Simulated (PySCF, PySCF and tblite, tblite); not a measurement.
# C₄H₆O₂: telling isomers apart by computed NMR

Can the signals of one isomer of C₄H₆O₂ be assigned among several candidates?

Computed with tblite 0.8.0 (tight binding) and PySCF 2.14.0 (DFT, with response routines of our own); each step states its level. Atoms count from 0 throughout.

## (1) The starting structure

12 atoms, charge 0, multiplicity 1; geometry from: MMFF94s geometry. This is the first candidate.

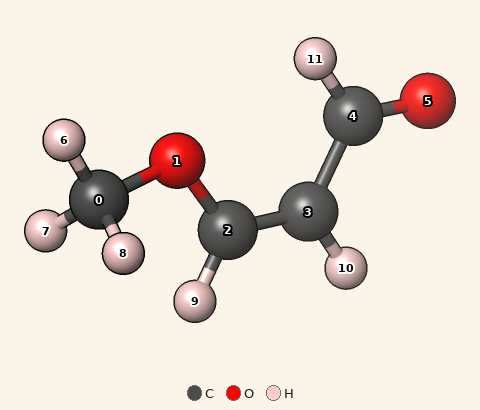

The starting geometry (carbon dark grey, oxygen red, hydrogen pink), atoms numbered.

## (2) GFN2-xTB relaxation, isomer A, conformer 1

Job settings and geometry (Å):

```
{"job": {"xc": "GFN2-xTB", "basis": "xTB", "kind": "relax"}, "charge": 0, "multiplicity": 1}
C     -2.021400     0.522900    -0.151000
O     -0.627800     0.608500    -0.378200
C     -0.003300    -0.622800    -0.324300
C      1.311100    -0.775300    -0.398200
C      2.230200     0.361900    -0.496900
O      3.439500     0.195000    -0.559500
H     -2.434700     1.544300    -0.184300
H     -2.506400    -0.057000    -0.934400
H     -2.242100     0.093600     0.835200
H     -0.683300    -1.470300    -0.243400
H      1.768200    -1.764700    -0.360700
H      1.771300     1.363100    -0.537600
```

Started as:

```bash
OMP_NUM_THREADS=1 python ens_run.py task.json out
```

The driver reads the study from task.json and runs its stages one after another.

What it wrote:

```text
step      E/eV     max force
  0    -535.94556    1.651
  1    -535.98288    1.496
  2    -536.00668    0.354
  3    -536.01327    0.314
  4    -536.01934    0.177
  5    -536.02259    0.127
  6    -536.02468    0.128
  7    -536.02650    0.109
  8    -536.02762    0.094
  9    -536.02862    0.078
 10    -536.02930    0.067
 11    -536.02973    0.055
 12    -536.03006    0.072
 13    -536.03043    0.071
 14    -536.03086    0.065
 15    -536.03131    0.069
 16    -536.03170    0.048
 17    -536.03200    0.042
 18    -536.03221    0.045
 19    -536.03237    0.037
 20    -536.03237    0.037
 21    -536.03244    0.031
 22    -536.03261    0.040
 23    -536.03267    0.034
 24    -536.03277    0.039
 25    -536.03288    0.038
 26    -536.03296    0.028
 27    -536.03304    0.028
 28    -536.03312    0.032
 29    -536.03322    0.031
 30    -536.03333    0.028
 31    -536.03343    0.025
 32    -536.03351    0.021
 33    -536.03356    0.019
 34    -536.03360    0.017
 35    -536.03365    0.019
 36    -536.03368    0.017
 37    -536.03372    0.014
 38    -536.03375    0.015
 39    -536.03379    0.018
 40    -536.03383    0.020
 41    -536.03386    0.016
 42    -536.03388    0.014
 43    -536.03390    0.014
 44    -536.03391    0.016
 45    -536.03393    0.012
 46    -536.03394    0.007
 47    -536.03394    0.006
 48    -536.03395    0.007
 49    -536.03395    0.010
 50    -536.03396    0.008
 51    -536.03396    0.005
 52    -536.03397    0.006
 53    -536.03397    0.008
 54    -536.03398    0.011
 55    -536.03399    0.014
 56    -536.03400    0.012
 57    -536.03402    0.011
 58    -536.03402    0.008
 59    -536.03403    0.006
 60    -536.03403    0.005
 61    -536.03403    0.003
```

The energy fell by 0.088 eV, and the atoms moved 0.06 Å (root mean square).

GFN2-xTB relaxation, isomer A, conformer 2:

Job settings and geometry (Å):

```
{"job": {"xc": "GFN2-xTB", "basis": "xTB", "kind": "relax"}, "charge": 0, "multiplicity": 1}
C     -1.635800    -0.457500     0.064800
O     -1.277300     0.808900    -0.479000
C      0.043400     1.166600    -0.519100
C      1.196000     0.605300    -0.182400
C      1.525400    -0.706700     0.458900
O      0.758400    -1.397700     1.104200
H     -1.157000    -1.270400    -0.475300
H     -1.450000    -0.482000     1.146100
H     -2.718700    -0.572400    -0.075800
H      0.050900     2.157900    -0.972600
H      2.095500     1.165200    -0.393600
H      2.570400    -1.018000     0.297700
```

What it wrote:

```text
step      E/eV     max force
  0    -535.85010    2.410
  1    -535.91079    1.708
  2    -535.94564    0.419
  3    -535.95500    0.457
  4    -535.96431    0.323
  5    -535.97279    0.192
  6    -535.97560    0.167
  7    -535.97886    0.103
  8    -535.97968    0.088
  9    -535.98050    0.084
 10    -535.98118    0.075
 11    -535.98184    0.066
 12    -535.98239    0.064
 13    -535.98307    0.091
 14    -535.98401    0.101
 15    -535.98517    0.103
 16    -535.98629    0.122
 17    -535.98736    0.125
 18    -535.98853    0.115
 19    -535.98984    0.110
 20    -535.99121    0.118
 21    -535.99244    0.098
 22    -535.99352    0.101
 23    -535.99476    0.131
 24    -535.99638    0.138
 25    -535.99808    0.115
 26    -535.99948    0.115
 27    -536.00063    0.098
 28    -536.00178    0.119
 29    -536.00300    0.111
 30    -536.00405    0.114
 31    -536.00473    0.097
 32    -536.00535    0.086
 33    -536.00581    0.051
 34    -536.00620    0.040
 35    -536.00641    0.047
 36    -536.00693    0.073
 37    -536.00765    0.090
 38    -536.00870    0.089
 39    -536.00970    0.083
 40    -536.01040    0.069
 41    -536.01081    0.061
 42    -536.01108    0.040
 43    -536.01121    0.021
 44    -536.01121    0.021
 45    -536.01124    0.018
 46    -536.01131    0.021
 47    -536.01133    0.018
 48    -536.01135    0.017
 49    -536.01136    0.012
 50    -536.01137    0.009
 51    -536.01138    0.010
 52    -536.01139    0.008
 53    -536.01140    0.008
 54    -536.01140    0.008
 55    -536.01141    0.011
 56    -536.01141    0.008
 57    -536.01142    0.004
 58    -536.01142    0.003
```

Relaxing gained 0.161 eV and moved the atoms by 0.20 Å on average (rms).

GFN2-xTB relaxation, isomer A, conformer 3:

Job settings and geometry (Å):

```
{"job": {"xc": "GFN2-xTB", "basis": "xTB", "kind": "relax"}, "charge": 0, "multiplicity": 1}
C      1.940000    -0.722400     0.142700
O      0.539800    -0.783400    -0.182100
C      0.050600     0.416500    -0.559100
C     -1.206200     0.840600    -0.321900
C     -2.201200     0.063100     0.479900
O     -1.943000    -0.850000     1.238200
H      2.246400    -1.698000     0.506300
H      2.527800    -0.476000    -0.743300
H      2.121300     0.014900     0.933200
H      0.727300     1.013300    -1.144200
H     -1.558400     1.780100    -0.703100
H     -3.243100     0.400500     0.327300
```

What it wrote:

```text
step      E/eV     max force
  0    -535.75991    1.179
  1    -535.79850    0.917
  2    -535.80963    0.513
  3    -535.81833    0.295
  4    -535.83066    0.240
  5    -535.83586    0.281
  6    -535.84340    0.249
  7    -535.84941    0.230
  8    -535.85639    0.225
  9    -535.86555    0.320
 10    -535.87677    0.319
 11    -535.88898    0.340
 12    -535.90122    0.361
 13    -535.91202    0.319
 14    -535.91890    0.214
 15    -535.92176    0.132
 16    -535.92302    0.111
 17    -535.92404    0.117
 18    -535.92532    0.111
 19    -535.92678    0.122
 20    -535.92822    0.101
 21    -535.92958    0.107
 22    -535.93107    0.095
 23    -535.93263    0.108
 24    -535.93377    0.082
 25    -535.93442    0.060
 26    -535.93484    0.057
 27    -535.93517    0.043
 28    -535.93542    0.035
 29    -535.93542    0.035
 30    -535.93549    0.026
 31    -535.93562    0.024
 32    -535.93567    0.026
 33    -535.93579    0.037
 34    -535.93595    0.050
 35    -535.93607    0.034
 36    -535.93621    0.033
 37    -535.93637    0.036
 38    -535.93652    0.042
 39    -535.93666    0.048
 40    -535.93681    0.038
 41    -535.93693    0.032
 42    -535.93703    0.025
 43    -535.93711    0.022
 44    -535.93718    0.025
 45    -535.93725    0.021
 46    -535.93731    0.023
 47    -535.93735    0.023
 48    -535.93739    0.024
 49    -535.93744    0.027
 50    -535.93750    0.026
 51    -535.93755    0.018
 52    -535.93758    0.018
 53    -535.93761    0.018
 54    -535.93765    0.019
 55    -535.93768    0.018
 56    -535.93771    0.013
 57    -535.93773    0.016
 58    -535.93775    0.017
 59    -535.93780    0.025
 60    -535.93787    0.030
 61    -535.93796    0.029
 62    -535.93805    0.034
 63    -535.93815    0.030
 64    -535.93826    0.041
 65    -535.93839    0.046
 66    -535.93852    0.034
 67    -535.93862    0.025
 68    -535.93870    0.021
 69    -535.93876    0.024
 70    -535.93881    0.017
 71    -535.93883    0.015
 72    -535.93885    0.013
 73    -535.93888    0.018
 74    -535.93893    0.023
 75    -535.93900    0.025
 76    -535.93909    0.029
 77    -535.93918    0.025
 78    -535.93925    0.020
 79    -535.93929    0.025
 80    -535.93933    0.018
 81    -535.93938    0.019
 82    -535.93946    0.022
 83    -535.93951    0.027
 84    -535.93957    0.024
 85    -535.93965    0.026
 86    -535.93976    0.033
 87    -535.93994    0.051
 88    -535.94013    0.077
 89    -535.94034    0.059
 90    -535.94054    0.028
 91    -535.94064    0.029
 92    -535.94071    0.026
 93    -535.94078    0.015
 94    -535.94081    0.011
 95    -535.94083    0.016
 96    -535.94087    0.016
 97    -535.94091    0.018
 98    -535.94095    0.019
 99    -535.94097    0.019
100    -535.94101    0.019
101    -535.94107    0.035
102    -535.94115    0.029
103    -535.94123    0.028
104    -535.94127    0.027
105    -535.94128    0.030
106    -535.94132    0.010
107    -535.94133    0.009
108    -535.94135    0.006
109    -535.94135    0.006
110    -535.94135    0.005
111    -535.94135    0.003
```

Relaxing gained 0.181 eV and moved the atoms by 0.31 Å on average (rms).

## (3) GFN2-xTB relaxation, isomer A, conformer 4

Job settings and geometry (Å):

```
{"job": {"xc": "GFN2-xTB", "basis": "xTB", "kind": "relax"}, "charge": 0, "multiplicity": 1}
C      1.659700    -0.393500     0.147400
O      1.201900     0.949200     0.293700
C     -0.098300     1.262000     0.189000
C     -1.230700     0.584300    -0.076500
C     -1.443100    -0.860900    -0.316000
O     -2.570800    -1.301200    -0.540500
H      1.443300    -0.753300    -0.865100
H      2.742900    -0.397200     0.290100
H      1.219600    -1.041800     0.915100
H     -0.185600     2.338800     0.351300
H     -2.167200     1.132900    -0.100900
H     -0.570400    -1.519900    -0.313800
```

What it wrote:

```text
step      E/eV     max force
  0    -535.90440    1.697
  1    -535.92885    1.691
  2    -535.94979    0.338
  3    -535.95528    0.244
  4    -535.96086    0.178
  5    -535.96271    0.142
  6    -535.96509    0.130
  7    -535.96583    0.067
  8    -535.96599    0.027
  9    -535.96599    0.027
 10    -535.96603    0.023
 11    -535.96611    0.029
 12    -535.96612    0.018
 13    -535.96613    0.009
 14    -535.96614    0.006
 15    -535.96614    0.004
 16    -535.96614    0.004
```

Gain 0.062 eV; displacement 0.02 Å root mean square.

## (4) Shieldings, isomer A, conformer 1: PBE0/pcSseg-1

Job settings and geometry (Å):

```
{"job": {"xc": "PBE0", "basis": "pcSseg-1", "kind": "nmr", "pop": true}, "charge": 0, "multiplicity": 1}
C     -2.030430     0.535036    -0.155045
O     -0.625602     0.553373    -0.292929
C     -0.006963    -0.633010    -0.295795
C      1.324689    -0.771909    -0.398718
C      2.238355     0.348997    -0.511198
O      3.439193     0.257156    -0.607279
H     -2.357490     1.570795    -0.220123
H     -2.499882    -0.046110    -0.954258
H     -2.325733     0.120790     0.813665
H     -0.645894    -1.509179    -0.211280
H      1.752926    -1.761831    -0.399084
H      1.738031     1.335207    -0.501250
```

What it wrote:

```text
coarse grid: 10240 points
cycle   1  E = -305.8495476891  dE =  9.493e-01  |g| = 8.611e-01  |ddm| = 3.041e+00
cycle   2  E = -305.3616807901  dE =  4.879e-01  |g| = 1.746e+00  |ddm| = 3.199e+00
cycle   3  E = -305.9909995159  dE = -6.293e-01  |g| = 2.153e-01  |ddm| = 2.643e+00
cycle   4  E = -305.9987305222  dE = -7.731e-03  |g| = 1.121e-01  |ddm| = 2.614e-01
cycle   5  E = -306.0007762403  dE = -2.046e-03  |g| = 2.810e-02  |ddm| = 8.680e-02
cycle   6  E = -306.0009290093  dE = -1.528e-04  |g| = 9.366e-03  |ddm| = 2.647e-02
cycle   7  E = -306.0009479003  dE = -1.889e-05  |g| = 3.378e-03  |ddm| = 1.009e-02
cycle   8  E = -306.0009501473  dE = -2.247e-06  |g| = 1.047e-03  |ddm| = 2.894e-03
final grid: 99480 points
cycle   9  E = -306.0577122453  dE = -6.243e-06  |g| = 1.419e-02  |ddm| = 2.456e-02
cycle  10  E = -306.0576230864  dE =  8.916e-05  |g| = 2.604e-02  |ddm| = 3.013e-02
cycle  11  E = -306.0577485050  dE = -1.254e-04  |g| = 2.903e-03  |ddm| = 2.244e-02
cycle  12  E = -306.0577500688  dE = -1.564e-06  |g| = 4.685e-04  |ddm| = 2.261e-03
cycle  13  E = -306.0577501064  dE = -3.764e-08  |g| = 1.423e-04  |ddm| = 4.406e-04
cycle  14  E = -306.0577501102  dE = -3.812e-09  |g| = 5.926e-05  |ddm| = 1.869e-04
cycle  15  E = -306.0577501111  dE = -9.227e-10  |g| = 1.215e-05  |ddm| = 6.346e-05
converged SCF energy = -306.0577501111

GIAO shielding tensors (ppm)
atom      isotropic    diamagn.    paramagn.     s11        s22        s33       span
  0 C      125.645     244.173    -118.529     92.184    100.350    184.401     92.217
  1 O      224.199     398.271    -174.073    100.401    254.285    317.910    217.509
  2 C       17.733     256.288    -238.555    -81.660     40.827     94.033    175.694
  3 C       70.774     256.722    -185.948    -16.704     91.131    137.894    154.598
  4 C       -3.390     249.338    -252.728    -93.305    -24.135    107.270    200.575
  5 O     -341.633     394.218    -735.851  -1008.441   -400.482    384.026   1392.467
  6 H       27.551      28.131      -0.580     24.038     25.784     32.832      8.794
  7 H       27.898      28.341      -0.443     24.672     25.968     33.055      8.383
  8 H       27.848      29.005      -1.157     24.525     25.878     33.141      8.615
  9 H       24.798      32.045      -7.247     22.508     22.939     28.947      6.438
 10 H       26.489      31.241      -4.752     25.099     25.624     28.743      3.644
 11 H       21.340      29.876      -8.536     18.510     21.085     24.425      5.915
```

Run time: 9 s. Hardware: 1 thread of Arm Neoverse V2, shared host.

This run: HOMO -6.97 eV, LUMO -1.32 eV; dipole 5.96 D.

## (5) Shieldings, isomer A, conformer 2: PBE0/pcSseg-1

Job settings and geometry (Å):

```
{"job": {"xc": "PBE0", "basis": "pcSseg-1", "kind": "nmr", "pop": false}, "charge": 0, "multiplicity": 1}
C     -1.613483    -0.482520     0.007375
O     -1.253990     0.835870    -0.362249
C      0.014320     1.189023    -0.479375
C      1.179302     0.564815    -0.198147
C      1.458706    -0.648757     0.541024
O      0.776086    -1.183575     1.387691
H     -1.238785    -1.195678    -0.732439
H     -1.213098    -0.758805     0.985676
H     -2.701558    -0.500124     0.020153
H      0.063068     2.165507    -0.954485
H      2.067909     1.070441    -0.549541
H      2.462722    -1.056881     0.308290
```

What it wrote:

```text
coarse grid: 10240 points
cycle   1  E = -305.8601261828  dE =  9.539e-01  |g| = 8.364e-01  |ddm| = 3.042e+00
cycle   2  E = -305.4147009518  dE =  4.454e-01  |g| = 1.698e+00  |ddm| = 2.652e+00
cycle   3  E = -305.9897988847  dE = -5.751e-01  |g| = 1.903e-01  |ddm| = 2.151e+00
cycle   4  E = -305.9961008835  dE = -6.302e-03  |g| = 9.173e-02  |ddm| = 2.053e-01
cycle   5  E = -305.9975582765  dE = -1.457e-03  |g| = 2.098e-02  |ddm| = 6.353e-02
cycle   6  E = -305.9976390027  dE = -8.073e-05  |g| = 8.156e-03  |ddm| = 2.007e-02
cycle   7  E = -305.9976516166  dE = -1.261e-05  |g| = 2.476e-03  |ddm| = 7.295e-03
cycle   8  E = -305.9976528637  dE = -1.247e-06  |g| = 1.039e-03  |ddm| = 2.552e-03
final grid: 99480 points
cycle   9  E = -306.0540319665  dE = -8.111e-06  |g| = 1.364e-02  |ddm| = 2.212e-02
cycle  10  E = -306.0539508707  dE =  8.110e-05  |g| = 2.496e-02  |ddm| = 2.598e-02
cycle  11  E = -306.0540650038  dE = -1.141e-04  |g| = 2.718e-03  |ddm| = 1.945e-02
cycle  12  E = -306.0540665196  dE = -1.516e-06  |g| = 3.634e-04  |ddm| = 2.177e-03
cycle  13  E = -306.0540665409  dE = -2.127e-08  |g| = 1.499e-04  |ddm| = 3.485e-04
cycle  14  E = -306.0540665449  dE = -4.041e-09  |g| = 4.347e-05  |ddm| = 1.373e-04
cycle  15  E = -306.0540665453  dE = -4.057e-10  |g| = 1.697e-05  |ddm| = 5.202e-05
converged SCF energy = -306.0540665453

GIAO shielding tensors (ppm)
atom      isotropic    diamagn.    paramagn.     s11        s22        s33       span
  0 C      123.013     248.883    -125.869     92.425    102.977    173.638     81.212
  1 O      160.793     394.460    -233.666    -14.469    165.518    331.331    345.801
  2 C       20.978     247.976    -226.998    -76.454     32.276    107.111    183.564
  3 C       77.688     263.622    -185.933    -23.245    115.093    141.217    164.462
  4 C       -3.947     244.423    -248.369    -95.687    -20.750    104.597    200.283
  5 O     -338.809     403.585    -742.394   -987.527   -375.239    346.339   1333.867
  6 H       28.358      31.240      -2.882     25.799     26.289     32.987      7.187
  7 H       26.127      30.610      -4.483     21.581     25.668     31.133      9.552
  8 H       27.493      28.975      -1.483     23.720     26.317     32.440      8.720
  9 H       25.172      29.232      -4.061     21.218     26.288     28.009      6.791
 10 H       26.444      31.874      -5.430     24.723     25.786     28.823      4.099
 11 H       22.166      27.189      -5.023     19.741     21.980     24.778      5.037
```

Wall time 8.3 s (1 thread of Arm Neoverse V2, shared host).

This run: HOMO -7.22 eV, LUMO -1.43 eV; dipole 2.19 D.

## (6) Shieldings, isomer A, conformer 3: PBE0/pcSseg-1

Job settings and geometry (Å):

```
{"job": {"xc": "PBE0", "basis": "pcSseg-1", "kind": "nmr", "pop": false}, "charge": 0, "multiplicity": 1}
C      1.979201    -0.735263     0.118931
O      0.587515    -0.548810     0.242291
C      0.065671     0.524911    -0.336440
C     -1.247591     0.823845    -0.301466
C     -2.247354     0.012341     0.368725
O     -2.055429    -1.012705     0.976403
H      2.213929    -1.647787     0.662877
H      2.272145    -0.851037    -0.929315
H      2.532090     0.102047     0.556190
H      0.757060     1.183801    -0.861104
H     -1.583894     1.718191    -0.799746
H     -3.272145     0.429781     0.276628
```

What it wrote:

```text
coarse grid: 10240 points
cycle   1  E = -305.8407663710  dE =  9.700e-01  |g| = 8.750e-01  |ddm| = 3.043e+00
cycle   2  E = -305.3157984124  dE =  5.250e-01  |g| = 1.811e+00  |ddm| = 3.189e+00
cycle   3  E = -305.9886354383  dE = -6.728e-01  |g| = 1.942e-01  |ddm| = 2.599e+00
cycle   4  E = -305.9945774854  dE = -5.942e-03  |g| = 1.099e-01  |ddm| = 2.329e-01
cycle   5  E = -305.9967945662  dE = -2.217e-03  |g| = 2.096e-02  |ddm| = 7.633e-02
cycle   6  E = -305.9968854592  dE = -9.089e-05  |g| = 6.633e-03  |ddm| = 1.979e-02
cycle   7  E = -305.9968945635  dE = -9.104e-06  |g| = 1.685e-03  |ddm| = 5.721e-03
final grid: 99480 points
cycle   8  E = -306.0532412405  dE =  6.552e-07  |g| = 1.540e-02  |ddm| = 2.159e-02
cycle   9  E = -306.0531244479  dE =  1.168e-04  |g| = 2.935e-02  |ddm| = 3.236e-02
cycle  10  E = -306.0532834501  dE = -1.590e-04  |g| = 2.650e-03  |ddm| = 2.420e-02
cycle  11  E = -306.0532848716  dE = -1.422e-06  |g| = 4.051e-04  |ddm| = 2.095e-03
cycle  12  E = -306.0532849004  dE = -2.874e-08  |g| = 1.294e-04  |ddm| = 3.882e-04
cycle  13  E = -306.0532849034  dE = -3.052e-09  |g| = 4.314e-05  |ddm| = 1.364e-04
cycle  14  E = -306.0532849038  dE = -4.236e-10  |g| = 1.397e-05  |ddm| = 5.248e-05
converged SCF energy = -306.0532849038

GIAO shielding tensors (ppm)
atom      isotropic    diamagn.    paramagn.     s11        s22        s33       span
  0 C      125.803     244.531    -118.728     92.052    101.063    184.294     92.242
  1 O      191.509     397.730    -206.221     24.664    234.039    315.824    291.160
  2 C       21.624     254.292    -232.668    -60.492     31.981     93.383    153.875
  3 C       75.862     262.426    -186.564    -26.193    114.139    139.640    165.833
  4 C       -1.177     241.225    -242.402    -94.090     -7.999     98.559    192.649
  5 O     -347.026     404.825    -751.851  -1003.605   -415.333    377.860   1381.465
  6 H       27.495      28.331      -0.836     23.756     26.012     32.717      8.960
  7 H       27.913      28.834      -0.921     24.757     25.869     33.112      8.355
  8 H       27.928      28.845      -0.917     24.795     25.899     33.090      8.296
  9 H       25.327      32.138      -6.811     22.561     24.603     28.818      6.256
 10 H       26.380      32.501      -6.121     23.836     26.392     28.912      5.076
 11 H       21.985      25.670      -3.685     19.583     21.488     24.883      5.300
```

It took 8 s on 1 thread of Arm Neoverse V2, shared host.

This run: HOMO -6.81 eV, LUMO -1.31 eV; dipole 4.55 D.

(Part 1 of 4 ends here.)
